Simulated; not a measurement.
# Formation energy of Te_N in AlN

Te on an N site (Te_N) in AlN (F4̄3m), in a supercell of 54 atoms. The total energies were computed with r²SCAN. Formation energies are given with chemical potentials of the pure elements. For N that is the N-rich limit. Other conditions shift all charge states alike, by an amount that depends on the compounds of Te too. The solid line is the lowest formation energy, dotted lines continue each charge state, and the slope is the charge.

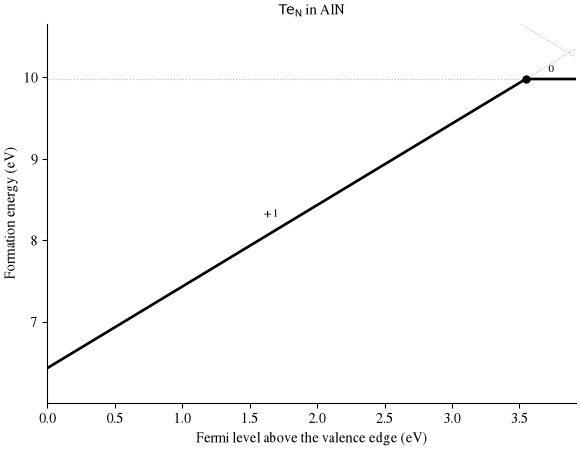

From the valence edge to the conduction edge the lowest charge state goes +1 → 0. The transition level is ε(+1/0) = 3.55 eV above the valence edge.

| charge state | formation energy at the valence edge (eV) | at the conduction edge (eV) |
| --- | --- | --- |
| +1 | 6.43 | 10.35 |
| 0 | 9.98 | 9.98 |
| −1 | 14.16 | 10.25 |

Charge states from +1 to −1 were run. The corrections for finite cell size reach 0.82 eV. The gap is 3.92 eV in r²SCAN, as a rule still less than the measured one. The chemical potential of Te is that of the pure element; where a compound with the host's elements holds it more firmly, the true limit is lower, which raises all these energies alike and leaves the levels alone. Whether AlN takes this structure at room conditions isn't tested here.

Measured cost of this study's runs, whether or not they are used above, all on 4 threads of Intel Xeon Platinum 8259CL at 2.50GHz (Skylake/Cascade Lake), shared host:

| run | level | formula | atoms | charge | k-mesh | cutoff | runs | wall time |
| --- | --- | --- | --- | --- | --- | --- | --- | --- |
| relaxation of atoms | r2SCAN | Al27TeN26 | 54 | -1 | 1×1×1 | 500 eV | 1 | 1.8 min |
| relaxation of atoms | r2SCAN, spin-polarised | Al27TeN26 | 54 | 0 | 1×1×1 | 500 eV | 1 | 4.8 min |
| relaxation of atoms | r2SCAN | Al27TeN26 | 54 | +1 | 1×1×1 | 500 eV | 1 | 99 s |
| relaxation of atoms and bands | r2SCAN | AlN | 2 | 0 | 3×3×3 | 500 eV | 1 | 4 s |
| SCF, from a saved state | r2SCAN | Al27TeN26 | 54 | -1 | 2×2×2 | 500 eV | 1 | 53 s |
| SCF, from a saved state | r2SCAN, spin-polarised | Al27TeN26 | 54 | 0 | 2×2×2 | 500 eV | 2 | 2 to 2.3 min each |
| SCF and fields at the nuclei, from a saved state | r2SCAN, spin-polarised | Al27TeN26 | 54 | 0 | 2×2×2 | 500 eV | 1 | 2.4 min |
| SCF, from a saved state | r2SCAN | Al27TeN26 | 54 | +1 | 2×2×2 | 500 eV | 1 | 52 s |
| SCF and bands | r2SCAN | AlN | 2 | 0 | 6×6×6 | 500 eV | 1 | 3.3 s |
| place-levels (post-processing) | r2SCAN | Al27TeN26 | 54 | 0 | – | – | 1 | 0.72 s |

Each time is that of one step. Some steps read the files of earlier runs, which need not all be listed here.
